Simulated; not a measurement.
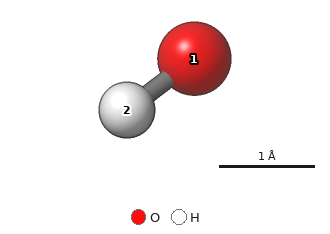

*The structure as given in the input (ball-and-stick view, seen at an oblique angle; atoms are numbered from 1 in the order of the input).*

# HO: geometry relaxation

HO, multiplicity 2, computed with PBE0/def2-SVP, UKS.

Figures and captions count atoms from 1; the log counts them from 0 in places.

Log:
```
The last accepted step is kept in runs//last_step.txt (removed where the run ends without a failure and the disk answers)
Functional definition: PBE0
  name "PBE0"
  parameter a = 0.25
  parameter kappa = 0.804
  parameter beta = 0.06672455060314922
  exchange = (1 - a)*pbe_x(kappa = kappa, mu = beta*pi^2/3) + a*exact_x
  correlation = pbe_c(beta = beta)
191 factors; integrals over basis functions are off by at most 2.9e-4 eV
mean field evaluation 1: about -2055.9451 eV, gradient 1.6e1 eV
mean field evaluation 2: about -2055.9613 eV, gradient 1.6e1 eV
mean field evaluation 4: about -2056.8338 eV, gradient 5.8e-2 eV
mean field evaluation 8: about -2056.8330 eV, gradient 1.3e-4 eV
mean field -2056.83295922 eV, -75.5872170800 hartree, gradient 3.3e-5 eV, S^2 0.751924; 0 other end points of the search recorded, 0 dependent functions left out
the calculation of the forces begins
reference -2056.83296806 eV, -75.5872174049 hartree; 5, 4 occupied and 14, 15 virtual orbitals, 191 factors
relax step   1: F+E_penalty+E_count = -2056.83295922 eV  Δ(F+E_penalty+E_count) = +0.000e0 eV  max|allowed force component| = 9.132e-1 eV/Å  Δτ_max = 0.0000 Å  (22 SCF iters, accepted)
these checks for a lower state are left out or cut short: starts, cluster_reference, orbital_swaps, neighbouring_geometries, increment
191 factors; integrals over basis functions are off by at most 3.1e-4 eV
mean field evaluation 16: about -2056.8451 eV, gradient 1.7e-5 eV
mean field -2056.84513494 eV, -75.5876645295 hartree, gradient 1.7e-5 eV, S^2 0.751984; 0 other end points of the search recorded, 0 dependent functions left out
the calculation of the forces begins
reference -2056.84514377 eV, -75.5876648538 hartree; 5, 4 occupied and 14, 15 virtual orbitals, 191 factors
relax step   2: F+E_penalty+E_count = -2056.84513494 eV  Δ(F+E_penalty+E_count) = -1.218e-2 eV  max|allowed force component| = 2.002e-1 eV/Å  Δτ_max = 0.0086 Å  (23 SCF iters, accepted)
these checks for a lower state are left out or cut short: starts, cluster_reference, orbital_swaps, neighbouring_geometries, increment
191 factors; integrals over basis functions are off by at most 3.1e-4 eV
mean field -2056.84580160 eV, -75.5876890285 hartree, gradient 9.8e-6 eV, S^2 0.752002; 0 other end points of the search recorded, 0 dependent functions left out
the calculation of the forces begins
reference -2056.84581043 eV, -75.5876893531 hartree; 5, 4 occupied and 14, 15 virtual orbitals, 191 factors
relax step   3: F+E_penalty+E_count = -2056.84580160 eV  Δ(F+E_penalty+E_count) = -6.667e-4 eV  max|allowed force component| = 1.016e-2 eV/Å  Δτ_max = 0.0025 Å  (23 SCF iters, accepted)
these checks for a lower state are left out or cut short: starts, cluster_reference, orbital_swaps, neighbouring_geometries, increment
191 factors; integrals over basis functions are off by at most 3.1e-4 eV
mean field -2056.84580336 eV, -75.5876890932 hartree, gradient 2.5e-5 eV, S^2 0.752003; 0 other end points of the search recorded, 0 dependent functions left out
the calculation of the forces begins
reference -2056.84581219 eV, -75.5876894178 hartree; 5, 4 occupied and 14, 15 virtual orbitals, 191 factors
relax step   4: F+E_penalty+E_count = -2056.84580336 eV  Δ(F+E_penalty+E_count) = -1.759e-6 eV  max|allowed force component| = 1.103e-4 eV/Å  Δτ_max = 0.0001 Å  (17 SCF iters, accepted)
191 factors; integrals over basis functions are off by at most 3.1e-4 eV
mean field evaluation 32: about -2055.9594 eV, gradient 1.6e1 eV
```

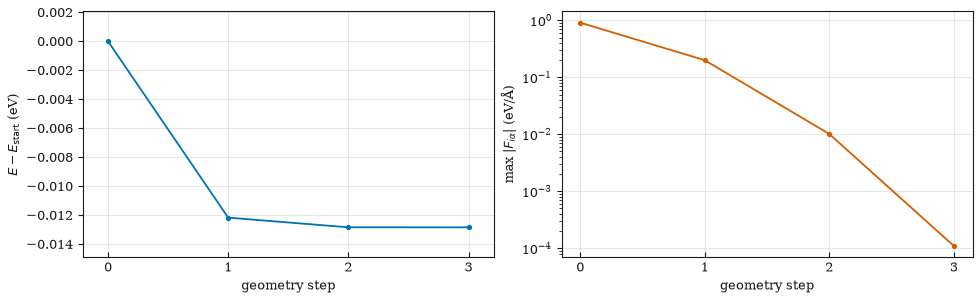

*Progress of the relaxation, step by step (the first geometry is step 0 here and step 1 in the log).*

The energy falls by 0.013 eV in 3 geometry steps. The largest force component goes from 0.91 to 0.00011 eV/Å. The largest moves after the best rigid fit, 0.011 Å, are those of O1 and H2. Largest moves by element: O 0.011 Å, H 0.011 Å. Among the contacts that change: O1–H2 0.954 → 0.976 Å. (Atoms are counted from 1 in the order of the input.)

```
mean field -2056.84580336 eV, -75.5876890932 hartree, gradient 2.5e-5 eV, S^2 0.752003; 1 other end points of the search recorded, 0 dependent functions left out
the calculation of the forces begins
reference -2056.84581219 eV, -75.5876894178 hartree; 5, 4 occupied and 14, 15 virtual orbitals, 191 factors
Total energy: -2056.84581219 eV, -75.5876894178 hartree
Atom 0 at     1.359796    -1.011244     0.818293 Å, force    -0.000110    -0.000090    -0.000009 eV/Å
Atom 1 at     2.113804    -0.393956     0.880207 Å, force     0.000110     0.000090     0.000009 eV/Å
Dipole moment:     0.279587     0.228891     0.022957 e Å
```

Trajectory as extended XYZ (Å, eV, eV/Å), 4 frames, from step=1 to step=4:
```
2
Properties=species:S:1:pos:R:3:forces:R:3 step=1 energy=-2056.83296
O     1.3684   -1.0042    0.8190   -0.9132  -0.7476  -0.0750
H     2.1052   -0.4010    0.8795    0.9132   0.7476   0.0750
2
Properties=species:S:1:pos:R:3:forces:R:3 step=2 energy=-2056.84514
O     1.3618   -1.0096    0.8185   -0.2002  -0.1639  -0.0164
H     2.1118   -0.3956    0.8800    0.2002   0.1639   0.0164
2
Properties=species:S:1:pos:R:3:forces:R:3 step=3 energy=-2056.84580
O     1.3599   -1.0112    0.8183   -0.0102  -0.0083  -0.0008
H     2.1137   -0.3940    0.8802    0.0102   0.0083   0.0008
2
Properties=species:S:1:pos:R:3:forces:R:3 step=4 energy=-2056.84580
O     1.3598   -1.0112    0.8183   -0.0001  -0.0001   0.0000
H     2.1138   -0.3940    0.8802    0.0001   0.0001   0.0000
```

The run was set up as follows.

Input:
```yaml
crystal:
  periodic: [false, false, false]
  atoms:
    - symbol: O
      position_ang: [1.368400, -1.004200, 0.819000]
    - symbol: H
      position_ang: [2.105200, -0.401000, 0.879500]
basis:
  gaussian:
    orbitals: def2-SVP
magnetization:
  spin_polarized: true
  initial_magnetization: 1
hamiltonian:
  xc: {name: PBE0}
relax: {}
```

Launched with:
```bash
dft run in.yaml --threads 1 --pin off --max-ram 3480MiB --events-out events.jsonl --progress --plain --runs-dir runs
```

Summary:

```json
{"quantity": "outcome", "value": "converged"}
{"quantity": "total energy", "value": "−75.587689 hartree"}
{"quantity": "basis functions", "value": "19"}
{"quantity": "largest force", "value": "0.000 eV/Å"}
{"quantity": "⟨S²⟩", "value": "0.752"}
{"quantity": "SCF solution under orbital rotations", "value": "stable"}
{"quantity": "dipole moment", "value": "1.74 D"}
{"quantity": "hardware", "value": "1 thread of Arm Neoverse V2, 24 GiB of memory available, shared host"}
{"quantity": "wall time", "value": "1.1 s"}
{"quantity": "peak memory", "value": "0.083 GiB"}
```
